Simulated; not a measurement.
# Antifluorite Li2Se, cell of 3 atoms

What do PBEsol, HSE06 and r²SCAN give for the perfect crystal in this cell, and at what cost?

Program: an electronic-structure code, PAW, plane waves. These are calculated values, not measurements.

**1. Starting point**

3 atoms (1 Se, 2 Li); a = 4.205 Å, b = 4.205 Å, c = 4.205 Å, α = 60.00°, β = 60.00°, γ = 60.00°.

The runs, in order: (2) PBEsol single point at a 7×7×7 mesh, on 7 threads of Arm Neoverse-V2; (3) HSE06 single point at a 7×7×7 mesh, on 7 threads of Arm Neoverse-V2; (4) r²SCAN single point at a 7×7×7 mesh, on 7 threads of Arm Neoverse-V2.

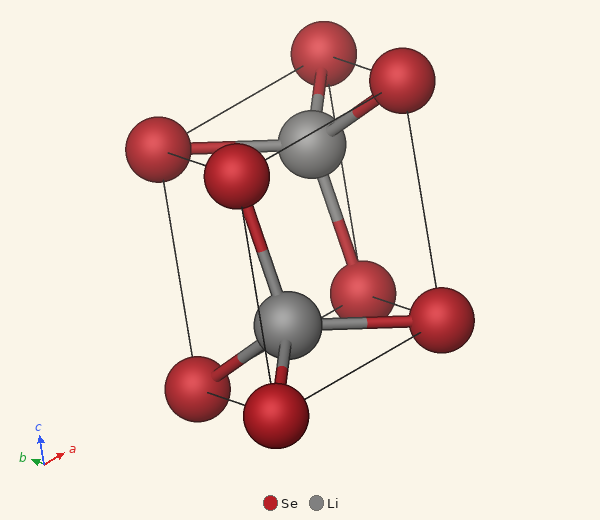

The starting cell, seen slightly off an axis (selenium red, lithium grey). Atoms on faces are repeated.

**2. Single point with PBEsol**

Contents of in.yaml:

```yaml
crystal:
  lattice:
    - [0.000000, 2.973651, 2.973651]
    - [2.973651, 0.000000, 2.973651]
    - [2.973651, 2.973651, 0.000000]
  atoms:
    - { symbol: Se, position: [0.000000, 0.000000, 0.000000] }
    - { symbol: Li, position: [0.250000, 0.250000, 0.250000] }
    - { symbol: Li, position: [0.750000, 0.750000, 0.750000] }
kpoints:
  mp_grid: { grid: [7, 7, 7] }
  band_path: { path: [VBM, CBM], npoints: 2 }
hamiltonian:
  xc: pbesol
scf:
  occupations: { method: fermi_dirac, width: 0.01 }
output:
  forces: true
  eigenvalues: true
  stress: true
  populations: true
```

On the command line:

```
$ dft run in.yaml --threads 7 --pin off --max-ram 13300MiB --runs-dir r --events-out ev --progress --plain
```

Only the run's report was kept, not its log:

```csv
item,value
plane waves,965
k points,20
bands,15
electrons,22
SCF iterations,6
free energy (eV),-5833.9752
E at zero smearing (eV),-5833.9752
Fermi energy (eV),5.034
largest force (eV/Å),0.000 on atom 1
pressure (GPa),-0.04
```

It took 0.9 s on 7 threads of Arm Neoverse-V2, shared host; peak memory 0.49 GiB.

At a 7×7×7 mesh the filled levels end at 3.560 eV and the empty ones begin at 6.516 eV, a spacing of 2.96 eV.

Between the zone's band edges, which the band path joins, the gap is 2.816 eV.

**3. Single point with HSE06**

in.yaml: that of step 2 with these lines changed.

```diff
@@ -13,3 +13,3 @@
 hamiltonian:
-  xc: pbesol
+  xc: hse06
 scf:
@@ -19,3 +19,2 @@
   eigenvalues: true
-  stress: true
   populations: true
```

On the command line:

```
$ dft run in.yaml --threads 7 --pin off --max-ram 13300MiB --runs-dir r --events-out ev --progress --plain
```

Only the run's report was kept, not its log:

```csv
item,value
plane waves,965
k points,20
bands,15
electrons,22
SCF iterations,9
outer exchange loops,2
free energy (eV),-5884.1348
E at zero smearing (eV),-5884.1348
Fermi energy (eV),4.973
largest force (eV/Å),0.000 on atom 1
```

Wall time 3.5 min (7 threads of Arm Neoverse-V2, shared host); peak memory 2.4 GiB.

Top filled level 3.003 eV, lowest empty level 6.950 eV: 3.95 eV apart at a 7×7×7 mesh.

Between the zone's band edges, which the band path joins, the gap is 3.800 eV.

**4. r²SCAN on the same atoms**

in.yaml: that of step 3 with these lines changed.

```diff
@@ -13,3 +13,3 @@
 hamiltonian:
-  xc: hse06
+  xc: r2scan
 scf:
```

On the command line:

```
$ dft run in.yaml --threads 7 --pin off --max-ram 13300MiB --runs-dir r --events-out ev --progress --plain
```

Only the run's report was kept, not its log:

```csv
item,value
plane waves,1363
k points,20
bands,15
electrons,22
SCF iterations,6
free energy (eV),-5892.6800
E at zero smearing (eV),-5892.6800
Fermi energy (eV),5.155
largest force (eV/Å),0.000 on atom 1
```

Run time: 1.6 s. Hardware: 7 threads of Arm Neoverse-V2, shared host; peak memory 0.64 GiB.

At a 7×7×7 mesh the filled levels end at 3.355 eV and the empty ones begin at 6.963 eV, a spacing of 3.61 eV.

Between the zone's band edges, which the band path joins, the gap is 3.463 eV.

**5. What came out**

```
 level                     time  top filled to lowest empty (eV)  gap over the zone (eV)  energy (eV/atom)  pressure (GPa)
PBEsol    0.9 s (7 CPU threads)                             2.96                    2.82        -1944.6584           -0.04
 HSE06  3.5 min (7 CPU threads)                             3.95                    3.80        -1961.3783               -
r²SCAN    1.6 s (7 CPU threads)                             3.61                    3.46        -1964.2267               -
```

**In words.** At the same k points, PBEsol gives a spacing 0.99 eV smaller and r²SCAN gives a spacing 0.34 eV smaller than the 3.95 eV of HSE06. Spin–orbit coupling is left out, which matters for the band edges of the heavier elements here.
